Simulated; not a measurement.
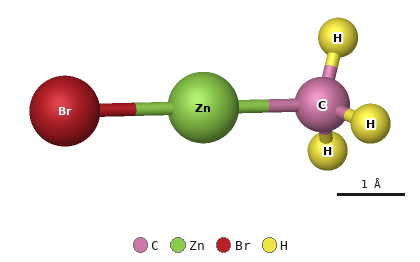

Fig. 1: The input geometry (ball-and-stick view, seen at a tilt). Sticks mark near contacts.

Molecular dynamics, with input and output: CH3BrZn

System: CH3BrZn.
Method: UKS r2SCAN, rpa/6-31G*.

The geometry comes from this level: PBE0-D4/def2-TZVP.

The input:
```yaml
crystal:
  periodic: [false, false, false]
  atoms:
    - {symbol: C, position_ang: [-0.522835, 0.465547, -0.430926]}
    - {symbol: Zn, position_ang: [0.710659, -0.643089, 0.554703]}
    - {symbol: Br, position_ang: [2.147982, -1.934898, 1.702619]}
    - {symbol: H, position_ang: [-1.419392, -0.101766, -0.687240]}
    - {symbol: H, position_ang: [-0.058619, 0.820316, -1.352883]}
    - {symbol: H, position_ang: [-0.815795, 1.329989, 0.167627]}
basis:
  gaussian: {orbitals: "6-31G*"}
magnetization: {spin_polarized: true, initial_magnetization: 0}
hamiltonian: {xc: {name: r2SCAN}}
correlation: {method: rpa}
md: {timestep: 1 fs, n_steps: 30, ensemble: nvt_langevin, temperature: 500, initial_velocities: maxwell_boltzmann, friction: 0.01, seed: 921}
```

Machine: 4 threads of Arm Neoverse V1, 23 GiB of memory available, shared host.

Launched with:
```bash
dft run in.yaml --threads 4 --pin off --events-out ev --progress --plain --max-ram 10444MiB
```

Output:
```
Error: forces are implemented only for Hartree–Fock and Kohn–Sham states of molecules, for MP2, coupled cluster and FCI on these and for active spaces without a correction or with SC-NEVPT2: ask for no forces
```

Outcome:

```tsv
quantity	value
outcome	refused by the program
```

What went wrong:

The program refused the input: “forces are implemented only for Hartree–Fock and Kohn–Sham states of molecules, for MP2, coupled cluster and FCI on these and for active spaces without a correction or with SC-NEVPT2: ask for no forces”

The run behind this (6 atoms in its input) lasted 0.05 s of wall time on 4 threads of Arm Neoverse V1. The machine was shared, and the program was a development build.
